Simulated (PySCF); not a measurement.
**C6H10NP (SMILES C#CCP(N)C1CC1): density, localisation and related maps**

```xyz
18

C     2.6883   -1.6162    0.2563
C     2.2422   -0.5051    0.2447
C     1.6845    0.8214    0.2136
P     0.1076    0.8727   -0.7991
N    -0.3920    2.4177   -0.2079
C    -0.9449   -0.1035    0.3412
C    -1.0009   -1.5913    0.1630
C    -2.1782   -0.7574   -0.2155
H     3.0892   -2.5850    0.2762
H     2.4001    1.5127   -0.2443
H     1.4439    1.1710    1.2224
H    -1.3706    2.5715   -0.4350
H     0.1396    3.1610   -0.6537
H    -0.9949    0.2962    1.3500
H    -1.0623   -2.2063    1.0482
H    -0.4086   -2.0264   -0.6283
H    -3.0619   -0.7959    0.4045
H    -2.3897   -0.6309   -1.2681
```

Geometry: GFN2-xTB.

These are results of PBE0/pcSseg-1, SCF density, gas phase, non-relativistic (PySCF 2.14.0), not measurements.

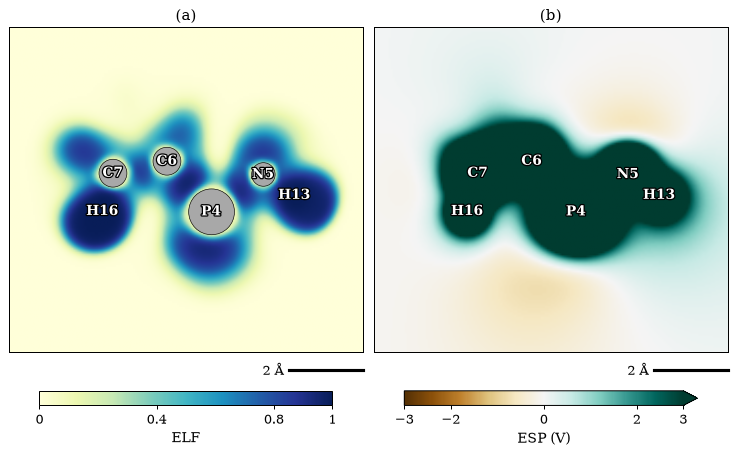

Figure 1. (a) ELF; (b) molecular electrostatic potential on the plane of atoms P4, N5 and H13. Grey discs cover the atomic cores in the ELF map.

> Describe what can be read from this map.

- The plane passes through P, N, C and H nuclei.
- P–N (1.73 Å): the ELF peaks at about 0.90 between the atoms: a polar covalent bond.
- C–P (1.83 Å): the ELF peaks at about 0.95 between the atoms; a covalent bond.
- N–H (1.02 Å): the ELF climbs to about 1 towards the hydrogen, as it does in any bond to H; a covalent bond by its length.
- The ELF also peaks beside P4, away from the bonds: lone-pair regions.
- In this plane, outside the dense part of the molecule, the potential is most negative (−0.8 V) near P4.

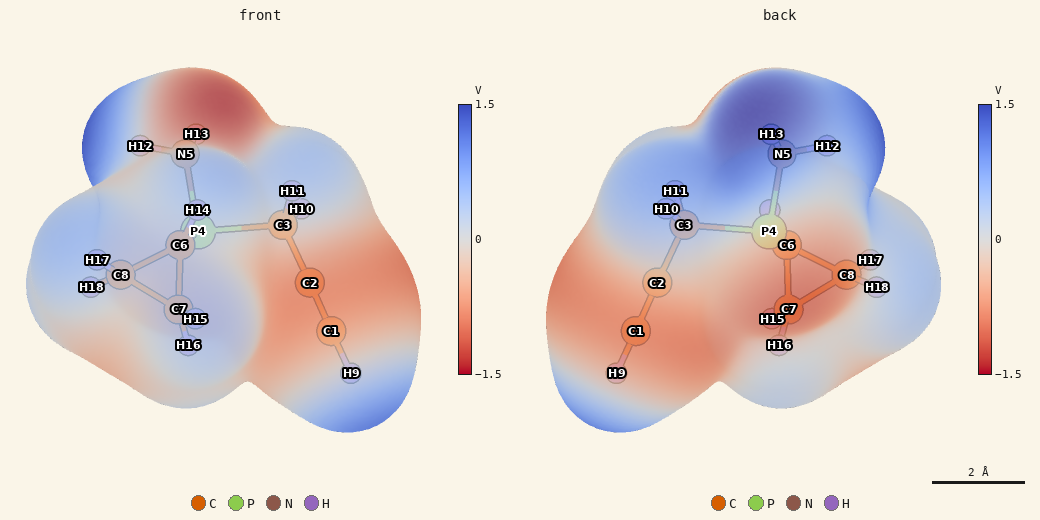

Figure 2. The electrostatic potential painted on the density surface at 0.001 e/bohr³, seen from the front and from behind; red is negative and blue positive.

> Where is the surface potential most negative and most positive?

The most negative region (about −1.2 V) lies over N5, the most positive (about +1.4 V) over H12 and H13. N5 is a likely acceptor of a hydrogen bond.

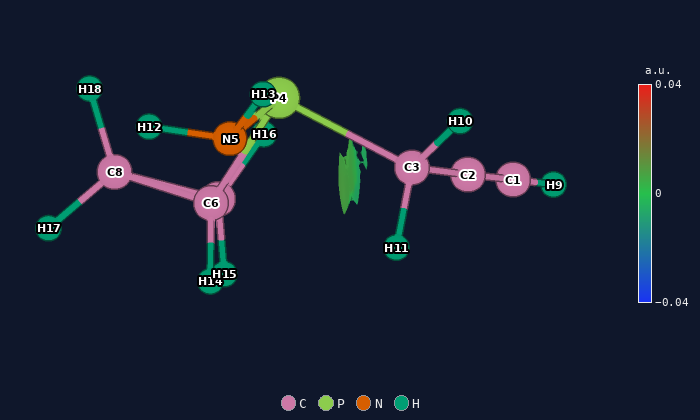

Figure 3. Non-covalent interaction (NCI) plot: the surface where the reduced density gradient is 0.4, for densities under 0.05 a.u., coloured by sign(λ₂)ρ; seen from one side.

> Identify the weak interactions.

Between C2 and C1 on one side and C7 and C6 on the other: a weak contact (green).

Run time: the PBE0/pcSseg-1 NMR shielding run behind this (18 atoms in its input) took 2.1 min of wall time on one thread (processor not recorded).
